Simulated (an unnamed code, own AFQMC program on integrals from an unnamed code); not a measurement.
# AlN (triplet): quantum Monte Carlo beside coupled cluster at distance Al1–N2 = 3.331 Å, 6-31G, part 3 of 3

unnamed code, Gaussian basis, and an in-house AFQMC program on its integrals; all values are calculated; 6-31G, frozen cores. Earlier steps stand in the parts before.

### 24 Free-projection AFQMC, CISD trial on ROHF (settings varied)

It reads the integrals that the CCSD(T) run on this determinant wrote.

The run is started by

```console
afqmc ham --method free --trial cisd --walkers 100 --time-step 0.05 --max-blocks 30 --target-error 0.00136 --factor-cut 1e-05 --seed 3907 --times 0.0,0.2,0.4,0.8,1.2 --taylor-order 10
```

The log of the run:

```text
orbitals 16  electrons 5 3  factors 78 of 270
reference energy -296.15107787 Eh
CCSD correlation -0.15369112 Eh in 20 cycles, weight of the determinant in the CISD state 0.5859
repeat  energy at the last time / Eh  error
    10  -296.309159  0.000879
    20  -296.309356  0.000793
    30  -296.309210  0.000571
time / (1/Eh)  energy / Eh  error  mean overlap
  0.00  -296.304876  0.000275  1.7064
  0.20  -296.306360  0.000370  1.6998
  0.40  -296.307011  0.000391  1.7009
  0.80  -296.308868  0.000379  1.6821
  1.20  -296.309210  0.000571  1.6733
energy -296.309210 +/- 0.000571 Eh
```

Hardware: 1 × NVIDIA H100 80GB HBM3 with 2 threads of AMD EPYC 7R13 (Zen 3), shared host.

Energy -8062.9844 ± 0.0155 eV. Caveats: remainder of the start not in the error; other roots.

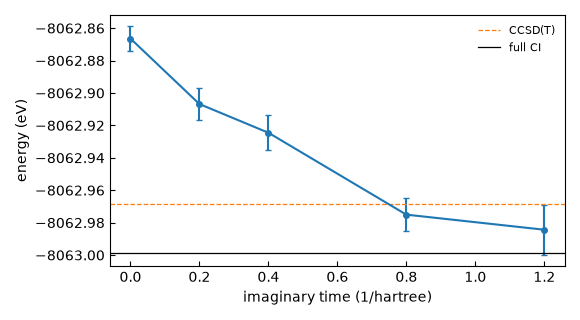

Energy against projection time, with error bars.

### 25 Phaseless AFQMC, CISD trial on ROHF (settings varied)

It reads the integrals that the CCSD(T) run on this determinant wrote.

The run is started by

```console
afqmc ham --method phaseless --trial cisd --walkers 80 --populations 1 --least-time 40 --time-step 0.01 --steps-per-block 25 --equilibration-blocks 40 --max-blocks 160 --target-error 0.00136 --factor-cut 1e-05 --start spin_pure --seed 7151 --taylor-order 8
```

The log of the run:

```text
orbitals 16  electrons 5 3  factors 78 of 270
reference energy -296.15107787 Eh
CCSD correlation -0.15369112 Eh in 20 cycles, weight of the determinant in the CISD state 0.5859
energy of the start -296.304771 Eh
 block  time / (1/Eh)  mean weight  energy / Eh
     1     0.250  1.0002  -296.303146
     2     0.500  1.0004  -296.302616
     3     0.750  0.9989  -296.304205
     4     1.000  1.0010  -296.304408
     5     1.250  1.0013  -296.302665
     6     1.500  1.0025  -296.303880
     7     1.750  0.9971  -296.303596
     8     2.000  1.0005  -296.302855
     9     2.250  1.0001  -296.303914
    10     2.500  0.9997  -296.301806
    11     2.750  0.9991  -296.303177
    16     4.000  1.0002  -296.307164
    21     5.250  0.9994  -296.307563
    26     6.500  1.0008  -296.305554
    31     7.750  0.9987  -296.304462
    36     9.000  1.0006  -296.311208
    41    10.250  0.9990  -296.309705
    46    11.500  0.9995  -296.304092
    51    12.750  1.0002  -296.300212
    56    14.000  1.0011  -296.306225
    61    15.250  0.9999  -296.305229
    66    16.500  0.9921  -296.306693
    71    17.750  1.0004  -296.311245
    76    19.000  1.0034  -296.307006
    81    20.250  0.9998  -296.307291
    86    21.500  0.9993  -296.311084
    91    22.750  0.9967  -296.310024
    96    24.000  1.0013  -296.302976
   101    25.250  0.9979  -296.306464
   106    26.500  1.0007  -296.302644
   111    27.750  0.9981  -296.305226
   116    29.000  0.9993  -296.310377
   121    30.250  1.0018  -296.309107
   126    31.500  0.9992  -296.306442
   131    32.750  0.9984  -296.300821
   136    34.000  1.0000  -296.304538
   141    35.250  0.9986  -296.307114
   146    36.500  0.9997  -296.305493
   151    37.750  0.9980  -296.304816
   156    39.000  1.0005  -296.305546
   161    40.250  0.9945  -296.314947
   166    41.500  1.0019  -296.309450
   171    42.750  1.0005  -296.309783
   176    44.000  0.9999  -296.304494
   181    45.250  0.9969  -296.306192
   186    46.500  0.9985  -296.305063
   191    47.750  1.0016  -296.302999
   196    49.000  1.0015  -296.306407
blocks merged  error / Eh  count
     1  0.000282  160
     2  0.000352  80
     4  0.000404  40
     8  0.000454  20
    16  0.000355  10
energy -296.306024 +/- 0.000454 Eh
```

Hardware: 1 × NVIDIA H100 80GB HBM3 with 2 threads of AMD EPYC 7R13 (Zen 3), shared host.

Energy -8062.8977 ± 0.0124 eV. Caveats: constraint bias not in the error; other roots.

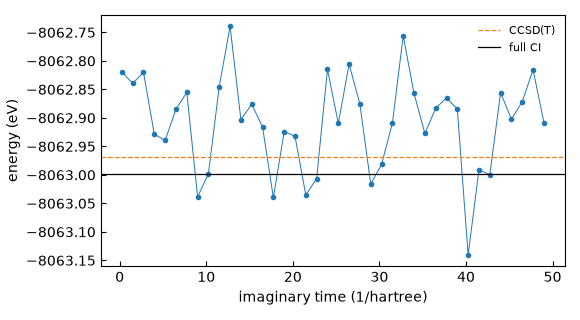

Block energies along the walk.

### 26 AFQMC on the ladder

The full CI on restricted orbitals is not used as the yardstick for these unrestricted rows.

On the UHF determinant, counted from CCSDTQ (a yardstick, not exact):

```
                                                              level  energy (eV)  from CCSDTQ (meV)  statistical error (meV)
                                                                 HF   -8061.0161            +1983.6                                
                                                                MP2   -8062.2800             +719.6                                
                                                               CCSD   -8062.9240              +75.7                                
                                                            CCSD(T)   -8062.9580              +41.6                                
                                                           CCSDT(Q)   -8062.9994               +0.3                                
                                                             CCSDTQ   -8062.9997                0.0                                
              Phaseless AFQMC, CISD trial, step 0.005, 4000 walkers   -8062.9850              +14.6                      2.1
Phaseless AFQMC, single-determinant trial, step 0.005, 4000 walkers   -8063.1007             -101.1                     21.5
          Free-projection AFQMC, CISD trial, step 0.05, 100 walkers   -8062.9707              +29.0                      3.6
                 Phaseless AFQMC, CISD trial, step 0.01, 80 walkers   -8062.9947               +4.9                      7.7
```

On the ROHF determinant, counted from full CI (exact for this spin and basis):

```
                                                              level  energy (eV)  from full CI (meV)  statistical error (meV)
                                                                 HF   -8058.6814             +4317.2                                
                                                                MP2   -8061.4593             +1539.3                                
                                                               CCSD   -8062.8635              +135.0                                
                                                            CCSD(T)   -8062.9683               +30.2                                
                                                           CCSDT(Q)   -8062.9989                -0.3                                
                                                             CCSDTQ   -8062.9983                +0.3                                
                                                            full CI   -8062.9985                 0.0                                
              Phaseless AFQMC, CISD trial, step 0.005, 4000 walkers   -8062.9175               +81.1                      3.0
Phaseless AFQMC, single-determinant trial, step 0.005, 4000 walkers   -8062.3733              +625.2                     42.8
          Free-projection AFQMC, CISD trial, step 0.05, 100 walkers   -8062.9844               +14.2                     15.5
                 Phaseless AFQMC, CISD trial, step 0.01, 80 walkers   -8062.8977              +100.9                     12.4
```

The functionals' totals stand on their own zeros and serve differences with other points: PBE -8074.728 eV; r2SCAN -8078.693 eV; PBE0 -8075.459 eV; B3LYP -8080.885 eV; wB97M-V -8079.452 eV; B2PLYP -8075.257 eV.

### 27 Outcome

This closing draws on all 3 parts.

```
                                                      quantity              value
                                    CCSD(T) on UHF from CCSDTQ          +41.6 meV
                Phaseless AFQMC, CISD trial on UHF from CCSDTQ    +14.6 ± 2.1 meV
  Phaseless AFQMC, single-determinant trial on UHF from CCSDTQ  -101.1 ± 21.5 meV
                                  CCSD(T) on ROHF from full CI          +30.2 meV
              Phaseless AFQMC, CISD trial on ROHF from full CI    +81.1 ± 3.0 meV
Phaseless AFQMC, single-determinant trial on ROHF from full CI  +625.2 ± 42.8 meV
```

What this shows: On UHF the phaseless walk with the CISD trial lies +14.6 meV from CCSDTQ, 7 times its error bar. A single-determinant trial moves the result by -115.7 meV. On ROHF the phaseless walk with the CISD trial lies +81.1 meV from full CI, 27 times its error bar: mostly the bias of the constraint. A single-determinant trial moves the result by +544.1 meV. Error bars are statistical and leave out the constraint, the time step and what remains of the start.
